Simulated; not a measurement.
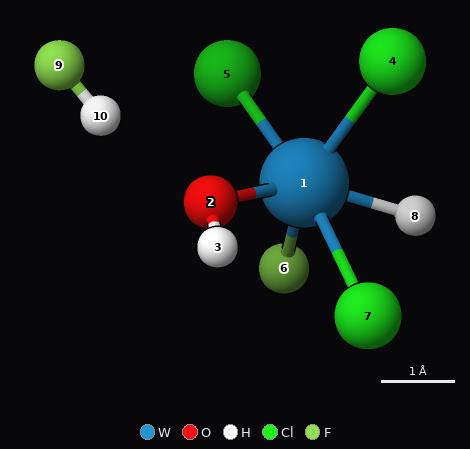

Figure 1. The starting structure (ball-and-stick view, seen at a tilt; atoms are numbered from 1 in the order of the input). Sticks mark near contacts. Bond lengths as drawn: Cl–W 2.27 to 2.44 Å, F–H 0.90 Å, F–W 1.84 Å, H–O 0.96 Å, H–W 1.64 Å and O–W 1.86 Å.

## Run report: WH3Cl3OF2, nudged elastic band

The run: nudged elastic band of WH3Cl3OF2. Method and program: RHF/def2-SVP.

One setting was made poor on purpose. It belongs to a series of runs on one base structure; here: band between the two ends. Figures and captions count atoms from 1; the log counts them from 0 in places.

The program's output
```
Engine: dft, aarch64-unknown-linux-gnu
Functional definition: HF
  exchange = exact_x
  correlation = 0
1448 factors; integrals over basis functions are off by at most 2.7e-4 eV
mean field evaluation 1: about -46788.3725 eV, gradient 6.7e1 eV
mean field evaluation 2: about -46788.6444 eV, gradient 6.7e1 eV
mean field evaluation 4: about -46798.4331 eV, gradient 7.3e0 eV
mean field evaluation 8: about -46798.6292 eV, gradient 8.7e-1 eV
mean field evaluation 16: about -46763.2901 eV, gradient 6.1e1 eV
mean field -46798.63663154 eV, -1719.8181749540 hartree, gradient 2.1e-5 eV, S^2 0.000000; 1 other end points of the search recorded, 0 dependent functions left out
the calculation of the forces begins
reference -46798.63663154 eV, -1719.8181749540 hartree; 47, 47 occupied and 96, 96 virtual orbitals, 1448 factors
1449 factors; integrals over basis functions are off by at most 1.2e-3 eV
mean field evaluation 32: about -46799.4241 eV, gradient 2.6e-4 eV
mean field -46799.42413946 eV, -1719.8471153363 hartree, gradient 1.9e-5 eV, S^2 0.000000; 0 other end points of the search recorded, 0 dependent functions left out
[... from here on the field's lines of each further geometry are left out, up to the last ...]
NEB iter   1: max|band force component| = 7.658e0 eV/Å  barrier→ = 12.3445 eV  barrier← = 13.1320 eV  Δτ_max = 0.2000 Å  (885 SCF iters)
NEB iter   2: max|band force component| = 7.012e0 eV/Å  barrier→ = 7.1202 eV  barrier← = 7.9077 eV  Δτ_max = 0.1975 Å  (275 SCF iters)
NEB iter   3: max|band force component| = 4.024e0 eV/Å  barrier→ = 4.0363 eV  barrier← = 4.8238 eV  Δτ_max = 0.1993 Å  (242 SCF iters)
NEB iter   4: max|band force component| = 2.108e0 eV/Å  barrier→ = 2.3004 eV  barrier← = 3.0879 eV  Δτ_max = 0.1987 Å  (245 SCF iters)
NEB iter   5: max|band force component| = 2.565e0 eV/Å  barrier→ = 1.8818 eV  barrier← = 2.6693 eV  Δτ_max = 0.1011 Å  (249 SCF iters)
NEB iter   6: max|band force component| = 1.191e0 eV/Å  barrier→ = 1.5795 eV  barrier← = 2.3670 eV  Δτ_max = 0.1962 Å  (244 SCF iters)
NEB iter   7: max|band force component| = 1.124e0 eV/Å  barrier→ = 1.1996 eV  barrier← = 1.9871 eV  Δτ_max = 0.1903 Å  (237 SCF iters)
NEB iter   8: max|band force component| = 2.221e0 eV/Å  barrier→ = 1.5708 eV  barrier← = 2.3583 eV  Δτ_max = 0.1006 Å  (242 SCF iters)
NEB iter   9: max|band force component| = 7.193e-1 eV/Å  barrier→ = 1.0513 eV  barrier← = 1.8388 eV  Δτ_max = 0.1935 Å  (240 SCF iters)
NEB iter  10: max|band force component| = 9.031e-1 eV/Å  barrier→ = 0.9557 eV  barrier← = 1.7433 eV  Δτ_max = 0.0994 Å  (237 SCF iters)
NEB iter  11: max|band force component| = 6.055e-1 eV/Å  barrier→ = 0.9495 eV  barrier← = 1.7371 eV  CI = image 3  Δτ_max = 0.1009 Å  (236 SCF iters)
NEB iter  12: max|band force component| = 5.401e-1 eV/Å  barrier→ = 0.9583 eV  barrier← = 1.7458 eV  CI = image 3  Δτ_max = 0.0673 Å  (239 SCF iters)
the calculation of the forces begins
reference -46799.19437352 eV, -1719.8386715934 hartree; 47, 47 occupied and 96, 96 virtual orbitals, 1452 factors
1450 factors; integrals over basis functions are off by at most 1.2e-3 eV
mean field -46797.71158190 eV, -1719.7841800068 hartree, gradient 1.9e-5 eV, S^2 0.000000; 1 other end points of the search recorded, 0 dependent functions left out
the calculation of the forces begins
reference -46797.71158190 eV, -1719.7841800068 hartree; 47, 47 occupied and 96, 96 virtual orbitals, 1450 factors
NEB iter  13: max|band force component| = 1.667e-1 eV/Å  barrier→ = 0.9250 eV  barrier← = 1.7126 eV  CI = image 3  Δτ_max = 0.0000 Å  (579 SCF iters)
```

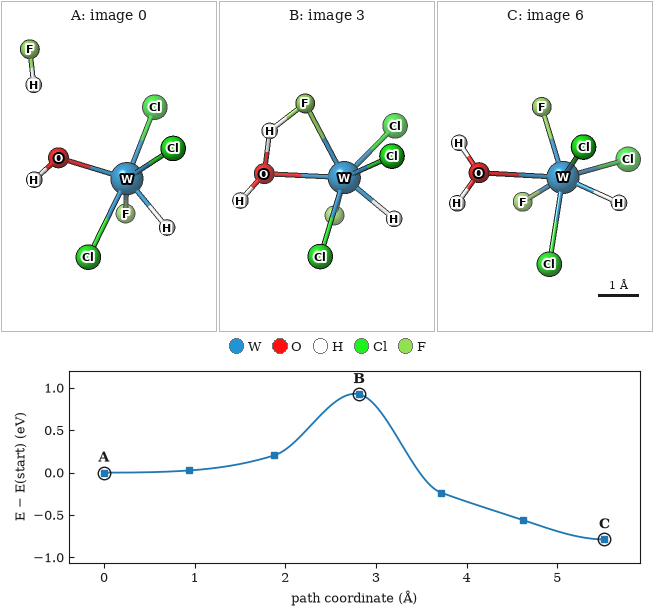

Figure 2. Images of the last band (counted from 0; ball-and-stick, seen on its broad side) above the energy along the path; the line is a cubic interpolation that uses the forces. The highest image is number 3, 0.925 eV above the start and 1.713 eV above the end (the climbing image); the end lies 0.788 eV below the start. The path is 5.52 Å long. The band converged in 13 iterations.

```
Total energy: -46797.71158190 eV, -1719.7841800068 hartree
Atom 0 at     0.134918     0.324154     0.098214 Å, force     0.023020    -0.029353     0.125444 eV/Å
Atom 1 at    -0.154414     0.152849     2.095605 Å, force     0.002896    -0.115418     0.186420 eV/Å
Atom 2 at    -0.424350    -0.626626     2.566532 Å, force    -0.028057     0.039892     0.079658 eV/Å
Atom 3 at     2.157181    -0.208841    -0.850150 Å, force     0.190719     0.077165    -0.037813 eV/Å
Atom 4 at     0.018868     2.328919    -0.982834 Å, force     0.084443     0.029452    -0.137618 eV/Å
Atom 5 at    -1.713724     0.465277     0.043778 Å, force     0.001874    -0.085299     0.023828 eV/Å
Atom 6 at    -0.162889    -2.040602     0.368079 Å, force    -0.090804     0.037720    -0.036929 eV/Å
Atom 7 at    -0.218573    -0.368137    -1.342292 Å, force    -0.065550     0.091329    -0.022679 eV/Å
Atom 8 at     1.520334     1.336965     1.480067 Å, force    -0.072879     0.016866    -0.221110 eV/Å
Atom 9 at     0.810549     0.789640     2.206404 Å, force    -0.045663    -0.062355     0.040797 eV/Å
Dipole moment:    -0.054605    -0.074505     0.503355 e Å
this run last wrote the band of iteration 13 to [file]
```

The last band as extended XYZ (Å, eV, eV/Å)
```
10
Properties=species:S:1:pos:R:3:forces:R:3 image=0 energy=-46798.63663
W    -0.1132    0.0495   -0.2214    0.0077   0.0054  -0.0038
O     0.2022    0.0501    1.6084    0.0191  -0.0185   0.0219
H     0.1204   -0.7295    2.1542   -0.0053   0.0162  -0.0087
Cl    1.9610   -0.3874   -1.0463   -0.0081  -0.0015   0.0017
Cl    0.1571    2.2843   -0.7065   -0.0062  -0.0078  -0.0052
F    -1.8982    0.3699   -0.5126   -0.0132   0.0125  -0.0043
Cl   -0.7006   -2.2196    0.4710    0.0040  -0.0014   0.0011
H    -0.4058   -1.0362   -1.4104    0.0081   0.0008   0.0012
F     1.5770    2.2367    2.8033    0.0003  -0.0025   0.0058
H     1.0680    1.5358    2.5436   -0.0065  -0.0032  -0.0097
10
Properties=species:S:1:pos:R:3:forces:R:3 image=1 energy=-46798.61106
W    -0.1171    0.1200   -0.1264   -0.0075  -0.0075  -0.0048
O    -0.0386    0.0549    1.7290    0.0051  -0.0034  -0.0233
H    -0.2029   -0.7370    2.2368    0.0256   0.0010  -0.0090
Cl    2.0408   -0.2055   -0.7528   -0.0126  -0.0045  -0.0076
Cl    0.0171    2.3145   -0.7796   -0.0004   0.0090   0.0181
F    -1.9293    0.3255   -0.3717   -0.0109  -0.0031  -0.0275
Cl   -0.4923   -2.2450    0.3951   -0.0218  -0.0047   0.0072
H    -0.3403   -0.8763   -1.4070   -0.0013  -0.0274  -0.0061
F     1.8395    1.9995    2.2775    0.0158   0.0214   0.0425
H     1.1910    1.4029    2.4826    0.0081   0.0192   0.0104
10
Properties=species:S:1:pos:R:3:forces:R:3 image=2 energy=-46798.43349
W     0.0026    0.1945    0.0219   -0.0043   0.0188  -0.0920
O    -0.1087    0.0258    1.8951    0.0353  -0.1117  -0.0449
H    -0.4762   -0.7081    2.3764   -0.0273  -0.0346  -0.0776
Cl    2.1198   -0.1938   -0.7187   -0.0253   0.0121   0.0795
Cl    0.0442    2.2749   -0.9453    0.0239  -0.0465   0.0268
F    -1.8343    0.4230   -0.0262   -0.0644  -0.0175  -0.0338
Cl   -0.2829   -2.1881    0.3086   -0.0788  -0.0674  -0.0487
H    -0.3910   -0.5681   -1.3707   -0.0923  -0.0751  -0.0136
F     1.6980    1.6965    1.7838    0.0821   0.1573   0.1340
H     1.1963    1.1970    2.3585    0.1511   0.1645   0.0702
10
Properties=species:S:1:pos:R:3:forces:R:3 image=3 energy=-46797.71158
W     0.1349    0.3242    0.0982    0.0230  -0.0294   0.1254
O    -0.1544    0.1528    2.0956    0.0029  -0.1154   0.1864
H    -0.4244   -0.6266    2.5665   -0.0281   0.0399   0.0797
Cl    2.1572   -0.2088   -0.8501    0.1907   0.0772  -0.0378
Cl    0.0189    2.3289   -0.9828    0.0844   0.0295  -0.1376
F    -1.7137    0.4653    0.0438    0.0019  -0.0853   0.0238
Cl   -0.1629   -2.0406    0.3681   -0.0908   0.0377  -0.0369
H    -0.2186   -0.3681   -1.3423   -0.0655   0.0913  -0.0227
F     1.5203    1.3370    1.4801   -0.0729   0.0169  -0.2211
H     0.8105    0.7896    2.2064   -0.0457  -0.0624   0.0408
10
Properties=species:S:1:pos:R:3:forces:R:3 image=4 energy=-46798.87151
W     0.2070    0.3451    0.0506    0.0763   0.0642  -0.0011
O    -0.0842    0.1563    2.2568    0.1426  -0.0512   0.2396
H    -0.3894   -0.6131    2.7236   -0.0400  -0.0220   0.0003
Cl    2.2190   -0.3382   -0.8910    0.0716  -0.0532  -0.0062
Cl   -0.0426    2.2397   -1.2512   -0.0025  -0.0493  -0.1394
F    -1.6372    0.4874    0.2065    0.0454   0.0375   0.0954
Cl   -0.1987   -1.9814    0.3186   -0.0442   0.0293  -0.0499
H    -0.1625   -0.2062   -1.4516    0.0479   0.1001  -0.0305
F     1.4314    1.4621    1.0078   -0.1516   0.0517  -0.2826
H     0.6250    0.6018    2.7134   -0.1453  -0.1071   0.1743
10
Properties=species:S:1:pos:R:3:forces:R:3 image=5 energy=-46799.19437
W     0.1576    0.3911    0.0171    0.0076   0.0618  -0.0423
O     0.2651   -0.0813    2.2205    0.1185  -0.1092   0.0239
H    -0.2103   -0.7599    2.6851    0.0480  -0.0536  -0.0340
Cl    2.2636   -0.3673   -0.5851    0.0206  -0.0339   0.1514
Cl   -0.1547    2.1121   -1.5149   -0.0266  -0.0808  -0.0861
F    -1.6026    0.6735    0.4963   -0.0019   0.1052   0.1136
Cl   -0.4626   -1.9153    0.1553   -0.1008   0.0317  -0.0664
H    -0.0900   -0.2063   -1.4854    0.0670  -0.0105  -0.0323
F     1.1582    1.7405    0.8898   -0.1220   0.0969  -0.0594
H     0.6435    0.5665    2.8046   -0.0105  -0.0075   0.0317
10
Properties=species:S:1:pos:R:3:forces:R:3 image=6 energy=-46799.42414
W     0.1126    0.4329   -0.0094   -0.0036  -0.0016  -0.0026
O     0.4809   -0.2106    2.1495   -0.0021   0.0005   0.0059
H    -0.0886   -0.8455    2.5690    0.0056   0.0068  -0.0067
Cl    2.2802   -0.4063   -0.2703    0.0013  -0.0002   0.0027
Cl   -0.4699    1.9392   -1.6507   -0.0016  -0.0018   0.0005
F    -1.5093    0.8664    0.8103   -0.0001   0.0050   0.0000
Cl   -0.7995   -1.7443    0.0219    0.0019  -0.0022  -0.0036
H     0.2434   -0.2379   -1.4820   -0.0020  -0.0003   0.0025
F     1.0240    1.8650    0.7944    0.0011  -0.0018   0.0025
H     0.6941    0.4948    2.7506   -0.0006  -0.0043  -0.0011
```

This output came from the following input.

Input
```yaml
crystal:
  periodic: [false, false, false]
  atoms:
    - { symbol: W, position_ang: [-0.113216, 0.049483, -0.221427] }
    - { symbol: O, position_ang: [0.202236, 0.050081, 1.608391] }
    - { symbol: H, position_ang: [0.120372, -0.729485, 2.154223] }
    - { symbol: Cl, position_ang: [1.961042, -0.387406, -1.046252] }
    - { symbol: Cl, position_ang: [0.157103, 2.284262, -0.706516] }
    - { symbol: F, position_ang: [-1.898152, 0.369932, -0.512577] }
    - { symbol: Cl, position_ang: [-0.700617, -2.219586, 0.470986] }
    - { symbol: H, position_ang: [-0.405832, -1.036233, -1.410359] }
    - { symbol: F, position_ang: [1.57699, 2.236733, 2.80329] }
    - { symbol: H, position_ang: [1.067974, 1.535818, 2.543643] }
basis:
  gaussian: { orbitals: def2-SVP }
hamiltonian:
  xc: hf
neb:
  order_check: false
  images: 5
  f_tol: 0.2
  max_iterations: 60
  final_atoms:
    - { symbol: W, position_ang: [0.11259434, 0.43294076, -0.00942527] }
    - { symbol: O, position_ang: [0.48085828, -0.21064712, 2.14952659] }
    - { symbol: H, position_ang: [-0.08859185, -0.84552228, 2.56895821] }
    - { symbol: Cl, position_ang: [2.2802466, -0.4063403, -0.2703405] }
    - { symbol: Cl, position_ang: [-0.46988975, 1.93920641, -1.65068786] }
    - { symbol: F, position_ang: [-1.50934279, 0.86635435, 0.81031078] }
    - { symbol: Cl, position_ang: [-0.79950495, -1.7443113, 0.02193518] }
    - { symbol: H, position_ang: [0.24339509, -0.23785885, -1.48195752] }
    - { symbol: F, position_ang: [1.02401932, 1.86496595, 0.79443361] }
    - { symbol: H, position_ang: [0.69411572, 0.49481138, 2.75064878] }
  initial_path:
    images:
      - { positions_ang: [[-0.113216, 0.049483, -0.221427], [0.202236, 0.050081, 1.608391], [0.120372, -0.729485, 2.154223], [1.961042, -0.387406, -1.046252], [0.157103, 2.284262, -0.706516], [-1.898152, 0.369932, -0.512577], [-0.700617, -2.219586, 0.470986], [-0.405832, -1.036233, -1.410359], [1.57699, 2.236733, 2.80329], [1.067974, 1.535818, 2.543643]] }
      - { positions_ang: [[-0.08999008, 0.03114208, -0.14122022], [0.16139357, 0.05697369, 1.84046104], [-0.19519031, -0.53279295, 2.33556694], [2.08676098, -0.31201335, -0.73218492], [0.14064586, 2.31552606, -0.4938577], [-1.89448211, 0.28494537, -0.30352084], [-0.53201402, -2.2761019, 0.34963326], [-0.315924, -0.71177106, -1.50602516], [1.54936735, 1.95547633, 2.05847453], [1.05733275, 1.34221473, 2.27607506]] }
      - { positions_ang: [[-0.06676416, 0.01280116, -0.06101344], [0.12055114, 0.06386638, 2.07253108], [-0.51075262, -0.3361009, 2.51691087], [2.21247997, -0.23662071, -0.41811783], [0.12418872, 2.34679013, -0.2811994], [-1.89081223, 0.19995874, -0.09446467], [-0.36341104, -2.3326178, 0.22828052], [-0.226016, -0.38730912, -1.60169131], [1.52174469, 1.67421966, 1.31365906], [1.04669151, 1.14861145, 2.00850712]] }
      - { positions_ang: [[-0.04353824, -0.00553976, 0.01919334], [0.07970871, 0.07075907, 2.30460111], [-0.82631493, -0.13940885, 2.69825481], [2.33819895, -0.16122806, -0.10405075], [0.10773158, 2.37805419, -0.0685411], [-1.88714234, 0.11497211, 0.11459149], [-0.19480805, -2.3891337, 0.10692778], [-0.136108, -0.06284717, -1.69735747], [1.49412204, 1.39296298, 0.56884359], [1.03605026, 0.95500818, 1.74093919]] }
      - { positions_ang: [[0.00850596, 0.14062042, 0.00965381], [0.21342523, -0.02304299, 2.25290961], [-0.58040724, -0.37477999, 2.65515594], [2.3188815, -0.24293214, -0.15948066], [-0.08480886, 2.2317716, -0.59592335], [-1.76120915, 0.36543286, 0.34649792], [-0.39637369, -2.1741929, 0.07859691], [-0.00960697, -0.1211844, -1.62555749], [1.33742113, 1.55029731, 0.64404026], [0.92207208, 0.80160925, 2.07750905]] }
      - { positions_ang: [[0.06055015, 0.28678059, 0.00011427], [0.34714176, -0.11684506, 2.2012181], [-0.33449954, -0.61015114, 2.61205708], [2.29956405, -0.32463622, -0.21491058], [-0.2773493, 2.08548901, -1.12330561], [-1.63527597, 0.6158936, 0.57840435], [-0.59793932, -1.9592521, 0.05026605], [0.11689406, -0.17952162, -1.5537575], [1.18072022, 1.70763163, 0.71923694], [0.8080939, 0.64821031, 2.41407892]] }
      - { positions_ang: [[0.11259434, 0.43294076, -0.00942527], [0.48085828, -0.21064712, 2.14952659], [-0.08859185, -0.84552228, 2.56895821], [2.2802466, -0.4063403, -0.2703405], [-0.46988975, 1.93920641, -1.65068786], [-1.50934279, 0.86635435, 0.81031078], [-0.79950495, -1.7443113, 0.02193518], [0.24339509, -0.23785885, -1.48195752], [1.02401932, 1.86496595, 0.79443361], [0.69411572, 0.49481138, 2.75064878]] }
```

Command:
```bash
dft run input.yaml --threads 4 --pin off --max-ram 5120MiB --backend cpu --events-out ev --progress --plain --runs-dir out
```

Results in brief

- outcome: converged
- highest image above the start: 0.925 eV
- highest image above the end: 1.713 eV
- hardware: 4 threads of Arm Neoverse V2, 24 GiB of memory available, shared host
- wall time: 2.4 min (CPU time 8.9 min)
- peak memory: 0.51 GiB

Notes

A deliberately poor setting: loose force. Whether the highest image is a saddle point, and of what order, was not checked.
